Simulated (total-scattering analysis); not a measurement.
# From S(Q) to G(r): range and window, shown on liquid PbSiO₃

Liquid PbSiO₃ at 1300 K, in a periodic box of 120 atoms; ab initio molecular dynamics, DFT, PBE, plane waves, PAW, Langevin thermostat, no spin, fixed volume, run in the unnamed code. The density is 5.60 g/cm³, the mean pressure 2.0 GPa. All curves are averages over 2.7 ps. That is long enough for bond lengths and angles, too short for slow changes of the network. How it was made: a classical melt of BaSiO3 with the elements renamed and the cell rescaled, then run at 1890 K with the same functional and set to 1300 K at once.

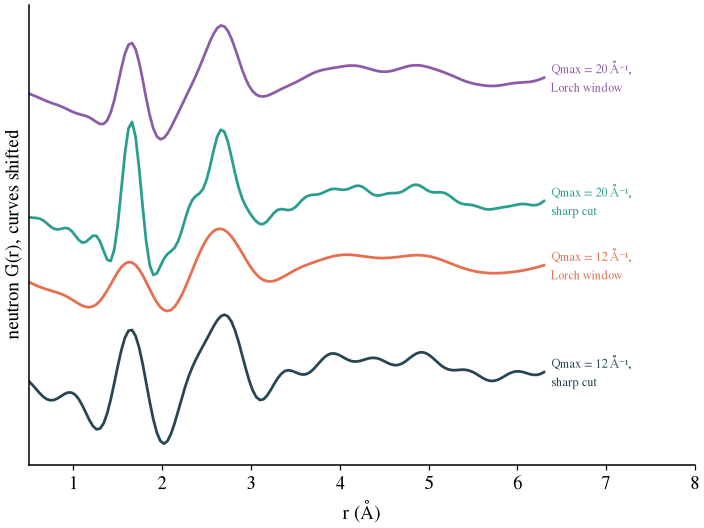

G(r) is the sine transform of Q(S(Q) − 1), and S(Q) is only known up to some Qmax. With a sharp cut and a larger Qmax narrow peaks get sharper: the one at 1.66 Å rises from 0.8 Å⁻² at 12 Å⁻¹ to 1.6 Å⁻² at 20 Å⁻¹. A sharp cut also leaves ripples where there are no pairs, well below the first peak at 1.65 Å. A Lorch window, which fades S(Q) − 1 out towards Qmax, takes most of them away and widens the peaks in return.

Values given without a source come from calculations.

Measured cost: 18 min on 1 × NVIDIA GB200 (shared by up to 3 runs) with 16 threads of Arm Neoverse V2, shared host (unnamed code, dynamics of 2419 steps, PBE, SiPbO3, 120 atoms, k-mesh 1×1×1, cutoff 420 eV).
